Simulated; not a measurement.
Nudged elastic band of Si10CO24 (charge +2) (part 1 of 3)

- system: Si10CO24 (defect cell, 35 atoms in the cell, total charge +2)
- method: DFT PBE, scalar-relativistic, plane waves, PAW, PAW set soft_1, no spin polarisation

The structure derives from an entry of the Crystallography Open Database. The run did not end well. One setting was made poor on purpose. It belongs to a series of runs on one base structure; here: band between the two ends.

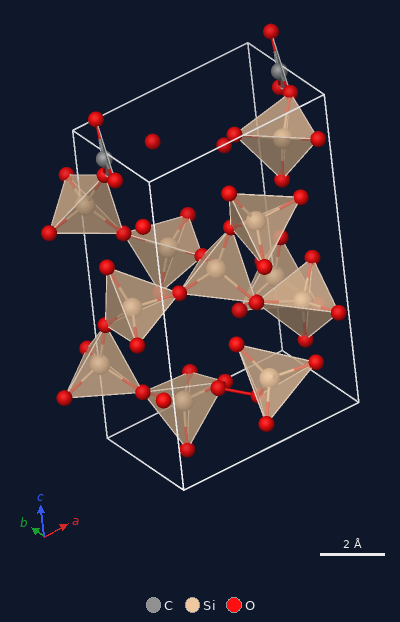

Figure 1. The starting structure (polyhedral view of the cell of the calculation, seen slightly off an axis; polyhedra are completed across the faces of the cell). An atom can appear more than once, as a periodic image.

**Input**
```yaml
crystal:
  lattice:
    - [-2.4585, 4.258247, 5.41]
    - [4.917, 0.0, 5.41]
    - [4.917, 8.516494, 0.0]
  atoms:
    - { symbol: C, position: [-0.00168896, 0.59361958, 0.97613254] }
    - { symbol: Si, position: [0.40678357, 0.92119706, 0.01870442] }
    - { symbol: Si, position: [-0.00302705, -0.020078, 0.24398953] }
    - { symbol: O, position: [0.45382319, 0.53513413, 1.11212899] }
    - { symbol: O, position: [0.18402875, -0.0936471, 0.11278183] }
    - { symbol: O, position: [0.9708258, 0.57703733, 0.11534471] }
    - { symbol: O, position: [0.60622636, 0.37711241, 0.07098223] }
    - { symbol: O, position: [1.0179437, 0.18820059, 0.25458815] }
    - { symbol: O, position: [0.50915152, 1.05631566, 0.06065196] }
    - { symbol: Si, position: [0.05312154, 0.5774206, 0.47907586] }
    - { symbol: Si, position: [0.42417325, 0.94203166, 0.50771339] }
    - { symbol: Si, position: [0.01223029, -0.02379282, 0.75698064] }
    - { symbol: O, position: [0.28800724, 0.50620825, 0.4721513] }
    - { symbol: O, position: [0.19914082, -0.0338031, 0.61459414] }
    - { symbol: O, position: [0.92408607, 0.532861, 0.65566627] }
    - { symbol: O, position: [0.54166853, 0.33027565, 0.64370592] }
    - { symbol: O, position: [0.99839563, 0.15196633, 0.830338] }
    - { symbol: O, position: [0.57509605, 1.00774953, 0.56012227] }
    - { symbol: Si, position: [0.57186717, 0.10320361, 0.1829641] }
    - { symbol: Si, position: [0.91290963, 0.40498096, 0.28511193] }
    - { symbol: Si, position: [0.50165877, 0.49884234, 0.49092216] }
    - { symbol: O, position: [0.79952749, 1.01728357, 0.18476476] }
    - { symbol: O, position: [0.67356305, 0.43802872, 0.34395707] }
    - { symbol: O, position: [0.4114084, 0.09661958, 0.33991265] }
    - { symbol: O, position: [-0.01119997, 0.81486902, 0.40217009] }
    - { symbol: O, position: [0.51642696, 0.71478233, 0.49285157] }
    - { symbol: O, position: [0.00858377, 0.44915915, 0.39189434] }
    - { symbol: Si, position: [0.58721308, 0.08671518, 0.69140511] }
    - { symbol: Si, position: [0.89809046, 0.38687194, 0.82029644] }
    - { symbol: O, position: [0.80816017, 0.99479919, 0.7218108] }
    - { symbol: O, position: [0.64824184, 0.41352451, 0.90031775] }
    - { symbol: O, position: [0.4252213, -0.00137904, 0.84261316] }
    - { symbol: O, position: [0.05035067, 0.75022646, 0.88276016] }
    - { symbol: O, position: [0.55404796, 0.69042861, 0.07782866] }
    - { symbol: O, position: [-0.01180683, 0.44733013, 0.93371552] }
total_charge: 2
basis:
  ecutwfc: 420.0
kpoints:
  mp_grid: { grid: [2, 2, 1] }
hamiltonian:
  xc: pbe
  pseudopotentials: { kind: paw, paw: { folder: soft_1 } }
scf:
  occupations: { method: gaussian, width: 0.05 }
  lower_state_search: "off"
  max_iter: 70
neb:
  images: 3
  f_tol: 0.05
  max_iterations: 39
  order_check: false
  spring: 100.0
  optimiser: fire
  final_atoms:
    - { symbol: C, position: [0.51081141, 0.50652721, 1.02756825] }
    - { symbol: Si, position: [0.41745172, 0.90647507, 0.02004929] }
    - { symbol: Si, position: [-0.00167214, -0.02142556, 0.24728125] }
    - { symbol: O, position: [0.32139576, 0.5185745, 1.03492776] }
    - { symbol: O, position: [0.18549526, -0.06556103, 0.10979729] }
    - { symbol: O, position: [0.95267422, 0.64199727, -0.06102175] }
    - { symbol: O, position: [0.56227529, 0.33714584, 0.14118877] }
    - { symbol: O, position: [0.98689618, 0.20028411, 0.26463763] }
    - { symbol: O, position: [0.53805178, 1.02288127, 0.06211323] }
    - { symbol: Si, position: [0.07810466, 0.5785956, 0.47964951] }
    - { symbol: Si, position: [0.414724, 0.95278435, 0.52084217] }
    - { symbol: Si, position: [0.00469921, -0.00504174, 0.76198816] }
    - { symbol: O, position: [0.30182526, 0.49468291, 0.4987164] }
    - { symbol: O, position: [0.18895276, 0.03115576, 0.61922355] }
    - { symbol: O, position: [0.91786107, 0.52144531, 0.63940997] }
    - { symbol: O, position: [0.56643034, 0.31802888, 0.66552213] }
    - { symbol: O, position: [0.94244227, 0.16756338, 0.85031573] }
    - { symbol: O, position: [0.57603577, 1.03507107, 0.55110823] }
    - { symbol: Si, position: [0.57388222, 0.09220637, 0.18843847] }
    - { symbol: Si, position: [0.90987954, 0.38019601, 0.33655698] }
    - { symbol: Si, position: [0.49867292, 0.50564727, 0.53214488] }
    - { symbol: O, position: [0.79776183, 0.98433133, 0.20937732] }
    - { symbol: O, position: [0.68171339, 0.48572332, 0.37632002] }
    - { symbol: O, position: [0.4099181, 0.03994995, 0.3460329] }
    - { symbol: O, position: [0.02380954, 0.81595999, 0.40382277] }
    - { symbol: O, position: [0.47571597, 0.71103099, 0.56832674] }
    - { symbol: O, position: [0.06504144, 0.45662416, 0.36870117] }
    - { symbol: Si, position: [0.59489895, 0.07731595, 0.69748007] }
    - { symbol: Si, position: [0.86995538, 0.41001141, 0.81492732] }
    - { symbol: O, position: [0.8202129, 0.97035739, 0.72114423] }
    - { symbol: O, position: [0.63396385, 0.49320077, 0.88590049] }
    - { symbol: O, position: [0.42937638, -0.01014561, 0.84277367] }
    - { symbol: O, position: [0.09778626, 0.74896273, 0.86514576] }
    - { symbol: O, position: [0.53528981, 0.66633935, 0.06171116] }
    - { symbol: O, position: [0.01943309, 0.46267133, 0.89699477] }
```

Launched with:
```bash
dft run input.yaml --threads 2 --pin off --max-ram 5120MiB --backend cpu --events-out ev --progress --plain --runs-dir out
```

**Log**
```
Warning: neb: disabling space-group detection — the band's intermediate images generally break the endpoint symmetry, so no spatial operation reduces the k-mesh or symmetrises the density, except that a semilocal band can use its path's symmetry ahead of convergence; time reversal is kept, so that k and −k are solved as one point where they differ and the mesh holds both, and exact exchange and, on two spinor components, a DFT+U term hold to it where the run has them: on two components no moment then forms, and a state that bears one, which a typed moment (crystal.atoms[].spin; refused beside efield: under a hybrid functional) reaches, can lie lower, under hf by electronvolts; crystal.symmetry.detect: false (a key that needs symmetry detection or time reversal refuses this as the deck is read) with time_reversal: false beside it drops time reversal too
Warning: between the path's two end points as given, atom 0 moves 3.771 Å, but a periodic copy of its final position lies 3.660 Å from its initial position (atoms with a nearer copy: 1). The path is placed between the positions as given. If the final geometry was wrapped back into the cell, it goes the long way round and its barrier is wrong: give each position of final_atoms that was wrapped, be it another atom's, in the copy that is meant, in a crystal or on a slab the one nearest to the atom's initial position, of atoms alone in their cell the one beside the others as in crystal.atoms, all in one place with crystal.atoms. If the atom really moves that far, or all atoms stand shifted by as much, ignore this warning
Engine: dft, x86_64-unknown-linux-gnu
Pseudopotentials: kind: paw
Pseudopotential: C, paw, valence charge 4, recommended cutoff 420 eV (normal), [file]
Pseudopotential: Si, paw, valence charge 4, recommended cutoff 420 eV (normal), [file]
Pseudopotential: O, paw, valence charge 6, recommended cutoff 420 eV (normal), [file]
Functional definition: PBE
  parameter kappa = 0.804
  parameter beta = 0.06672455060314922
  exchange = pbe_x(kappa = kappa, mu = beta*pi^2/3)
  correlation = pbe_c(beta = beta)
parallel-image band execution: 2 concurrent image workers
NEB image 0
Crystal: 35 atoms, lattice volume = 453.094 Å³
Basis set: ecut = 420 eV, 8867 PW (Γ), exchange–correlation on 100×100×144 points (8 copies of the dense FFT grid, shifted against one another)
Bands: 128, of which v1, the nominal top of the filled ones, is band 93 counted from 1 (92 counted from 0)
Symmetry: 1 space group operations
k-points: 4
Non-local potential: C, projectors of the file, l = 0: 2, l = 1: 2, l = 2: 1
Non-local potential: Si, projectors of the file, l = 0: 2, l = 1: 2, l = 2: 1
Non-local potential: O, projectors of the file, l = 0: 2, l = 1: 2, l = 2: 1
PAW form: soft (Blöchl's): semilocal exchange-correlation on the pseudo side does not see the compensation charge
PAW one-centre angular grid: C, 110 points (default); XC on 64 Gauss nodes
PAW one-centre angular grid: Si, 110 points (default); XC on 64 Gauss nodes
PAW one-centre angular grid: O, 110 points (default); XC on 64 Gauss nodes
Initial density: superposition of atomic densities (chi_scale 0.1, normalization cell, long waves kept (reshape's long-wave potential 0.55 eV rms))
Initial wavefunctions: pseudopotential atomic-orbital guess
Functional: x = pbe(κ = 0.804, μ = 0.2195149727645171), c = pbe(β = 0.06672455060314922)
SCF iter   1: F=—  HF=-20286.340816 eV  |F-HF|=—  |Δ(HF+E_count)|=         —  Δρ=1.55e-1  dr2=1.00e2  ethr=3.10e-3  ⟨swp⟩=6.5  Hψ=2302  notcnv=0  defer=62
preconditioner: auto → Resta (q_TF=auto, 2.352 Å⁻¹)  ε∞=3.2  [insulator: Δε(μ)=1.961 eV  Ē_g=14.244 eV  σ=0.050 eV  W_gap=1.00  n_scr=102 (ndim 8)  ℏωp=20.9 eV  f_vac=0.052  D(μ)=0.00/eV (n_scr^D=0)  ε∞_Penn≈3.2]
SCF iter   2: F=—  HF=-20258.148092 eV  |F-HF|=—  |Δ(HF+E_count)|=    2.82e1  Δρ=5.75e-2  dr2=8.08e0  ethr=3.10e-3  ⟨swp⟩=4.0  Hψ=1282  notcnv=0  defer=120
SCF iter   3: F=—  HF=-20256.875755 eV  |F-HF|=—  |Δ(HF+E_count)|=    1.27e0  Δρ=2.83e-2  dr2=2.98e0  ethr=3.10e-3  ⟨swp⟩=3.0  Hψ=997  notcnv=0  defer=122
SCF iter   4: F=—  HF=-20256.612162 eV  |F-HF|=—  |Δ(HF+E_count)|=   2.64e-1  Δρ=2.04e-2  dr2=1.64e0  ethr=1.60e-3  ⟨swp⟩=4.0  Hψ=916  notcnv=0  defer=121
SCF iter   5: F=—  HF=-20256.344525 eV  |F-HF|=—  |Δ(HF+E_count)|=   2.68e-1  Δρ=2.98e-3  dr2=4.23e-2  ethr=8.84e-4  ⟨swp⟩=3.0  Hψ=725  notcnv=0  defer=121
SCF iter   6: F=—  HF=-20256.362961 eV  |F-HF|=—  |Δ(HF+E_count)|=   1.84e-2  Δρ=2.28e-3  dr2=2.14e-2  ethr=2.27e-5  ⟨swp⟩=2.0  Hψ=983  notcnv=0  defer=121
SCF iter   7: F=—  HF=-20256.361883 eV  |F-HF|=—  |Δ(HF+E_count)|=   1.08e-3  Δρ=6.04e-4  dr2=1.77e-3  ethr=1.15e-5  ⟨swp⟩=2.0  Hψ=773  notcnv=0  defer=121
SCF iter   8: F=—  HF=-20256.362455 eV  |F-HF|=—  |Δ(HF+E_count)|=   5.71e-4  Δρ=3.65e-4  dr2=4.81e-4  ethr=9.51e-7  ⟨swp⟩=2.0  Hψ=763  notcnv=0  defer=121
SCF iter   9: F=—  HF=-20256.362452 eV  |F-HF|=—  |Δ(HF+E_count)|=   2.56e-6  Δρ=1.22e-4  dr2=5.87e-5  ethr=2.59e-7  ⟨swp⟩=2.0  Hψ=763  notcnv=0  defer=121
SCF iter  10: F=—  HF=-20256.362196 eV  |F-HF|=—  |Δ(HF+E_count)|=   2.56e-4  Δρ=5.44e-5  dr2=1.22e-5  ethr=3.15e-8  ⟨swp⟩=2.0  Hψ=763  notcnv=0  defer=121
SCF iter  11: F=—  HF=-20256.362200 eV  |F-HF|=—  |Δ(HF+E_count)|=   3.17e-6  Δρ=2.05e-5  dr2=1.86e-6  ethr=6.54e-9  ⟨swp⟩=2.0  Hψ=713  notcnv=0  defer=121
SCF iter  12: F=—  HF=-20256.362201 eV  |F-HF|=—  |Δ(HF+E_count)|=   1.04e-6  Δρ=6.88e-6  dr2=2.43e-7  ethr=1.00e-9  ⟨swp⟩=2.0  Hψ=641  notcnv=0  defer=121
SCF iter  13: F=-20256.362201 eV  HF=-20256.362201 eV  |F-HF|=8.63e-9  |Δ(HF+E_count)|=   1.16e-7  Δρ=2.65e-6  dr2=2.66e-8  ethr=5.38e-11  ⟨swp⟩=5.0  Hψ=1781  notcnv=0
SCF 1 converged in 13 iterations: F = -20256.362201 eV  dr2 = 2.66e-8
  greatest PAW one-centre occupation: 0.880 electrons in one spin orbital (limit 2), on the O atom at site 3 (counted from 0), in its partial waves of l = 0
NSCF: frozen V_eff on 4 k-points
NEB image 4
Initial density: superposition of atomic densities (chi_scale 0.1, normalization cell, long waves kept (reshape's long-wave potential 0.60 eV rms))
SCF iter   1: F=—  HF=-20285.873983 eV  |F-HF|=—  |Δ(HF+E_count)|=         —  Δρ=1.63e-1  dr2=1.23e2  ethr=3.10e-3  ⟨swp⟩=6.0  Hψ=2304  notcnv=0  defer=72
preconditioner: auto → Resta (q_TF=auto, 2.352 Å⁻¹)  ε∞=2.8  [insulator: Δε(μ)=2.528 eV  Ē_g=17.582 eV  σ=0.050 eV  W_gap=1.00  n_scr=102 (ndim 8)  ℏωp=23.8 eV  f_vac=0.044  D(μ)=0.00/eV (n_scr^D=0)  ε∞_Penn≈2.8]
SCF iter   2: F=—  HF=-20262.508657 eV  |F-HF|=—  |Δ(HF+E_count)|=    2.34e1  Δρ=1.06e-1  dr2=4.24e1  ethr=3.10e-3  ⟨swp⟩=4.0  Hψ=1303  notcnv=0  defer=119
preconditioner: auto → LDOS  [insulator: Δε(μ)=0.143 eV  Ē_g=16.088 eV  σ=0.050 eV  W_gap=0.96  n_scr=102 (ndim 8)  ℏωp=23.7 eV  f_vac=0.059  D(μ)=2.21/eV (n_scr^D=6)  ε∞_Penn≈3.2  β→1.0]
SCF iter   3: F=—  HF=-20256.608697 eV  |F-HF|=—  |Δ(HF+E_count)|=    5.90e0  Δρ=7.76e-2  dr2=1.99e1  ethr=3.10e-3  ⟨swp⟩=3.8  Hψ=1028  notcnv=0  defer=111
SCF iter   4: F=—  HF=-20255.082256 eV  |F-HF|=—  |Δ(HF+E_count)|=    1.53e0  Δρ=4.43e-2  dr2=1.11e1  ethr=3.10e-3  ⟨swp⟩=3.0  Hψ=954  notcnv=0  defer=116
SCF iter   5: F=—  HF=-20254.592591 eV  |F-HF|=—  |Δ(HF+E_count)|=   4.90e-1  Δρ=4.26e-2  dr2=6.85e0  ethr=3.10e-3  ⟨swp⟩=3.8  Hψ=929  notcnv=0  defer=119
SCF iter   6: F=—  HF=-20254.079120 eV  |F-HF|=—  |Δ(HF+E_count)|=   5.13e-1  Δρ=3.13e-2  dr2=2.97e0  ethr=3.10e-3  ⟨swp⟩=2.0  Hψ=414  notcnv=0  defer=119
SCF iter   7: F=—  HF=-20254.159700 eV  |F-HF|=—  |Δ(HF+E_count)|=   8.06e-2  Δρ=3.47e-2  dr2=8.44e0  ethr=1.59e-3  ⟨swp⟩=2.2  Hψ=616  notcnv=0  defer=117  recentre
SCF iter   8: F=—  HF=-20253.855729 eV  |F-HF|=—  |Δ(HF+E_count)|=   3.04e-1  Δρ=1.38e-2  dr2=6.05e-1  ethr=1.59e-3  ⟨swp⟩=2.0  Hψ=418  notcnv=0  defer=117
SCF iter   9: F=—  HF=-20253.806955 eV  |F-HF|=—  |Δ(HF+E_count)|=   4.88e-2  Δρ=4.75e-3  dr2=1.15e-1  ethr=3.25e-4  ⟨swp⟩=1.8  Hψ=595  notcnv=0  defer=117
[...]
  greatest PAW one-centre occupation: 0.881 electrons in one spin orbital (limit 2), on the O atom at site 3 (counted from 0), in its partial waves of l = 0
NSCF: frozen V_eff on 4 k-points
NEB end point (image 0): max|allowed force component| = 2.992e-2 eV/Å (the criterion of neb.relax_end_points is 1.000e-2)
NEB end point (image 4): max|allowed force component| = 2.876e-2 eV/Å (the criterion of neb.relax_end_points is 1.000e-2)
NEB image 1
Initial density: superposition of atomic densities (chi_scale 0.1, normalization cell, long waves kept (reshape's long-wave potential 0.57 eV rms))
preconditioner: auto → Resta (q_TF=auto, 2.352 Å⁻¹)  ε∞=2.9  [insulator: Δε(μ)=0.745 eV  Ē_g=17.138 eV  σ=0.050 eV  W_gap=1.00  n_scr=102 (ndim 8)  ℏωp=23.8 eV  f_vac=0.038  D(μ)=0.00/eV (n_scr^D=0)  ε∞_Penn≈2.9]
  greatest PAW one-centre occupation: 0.890 electrons in one spin orbital (limit 2), on the O atom at site 5 (counted from 0), in its partial waves of l = 0
NEB image 2
Initial density: superposition of atomic densities (chi_scale 0.1, normalization cell, long waves kept (reshape's long-wave potential 0.59 eV rms))
preconditioner: auto → Resta (q_TF=auto, 2.352 Å⁻¹)  ε∞=3.1  [insulator: Δε(μ)=0.672 eV  Ē_g=16.390 eV  σ=0.050 eV  W_gap=1.00  n_scr=102 (ndim 8)  ℏωp=23.5 eV  f_vac=0.032  D(μ)=0.00/eV (n_scr^D=0)  ε∞_Penn≈3.1]
  greatest PAW one-centre occupation: 0.885 electrons in one spin orbital (limit 2), on the O atom at site 5 (counted from 0), in its partial waves of l = 0
```

Cost: the PBE path search behind this (35 atoms in its input) lasted 22 min of wall time on 2 threads of Intel Xeon Platinum 8375C (Ice Lake), with a peak memory of 1.4 GiB. The host was shared, so the time is rough. The program was a development build.
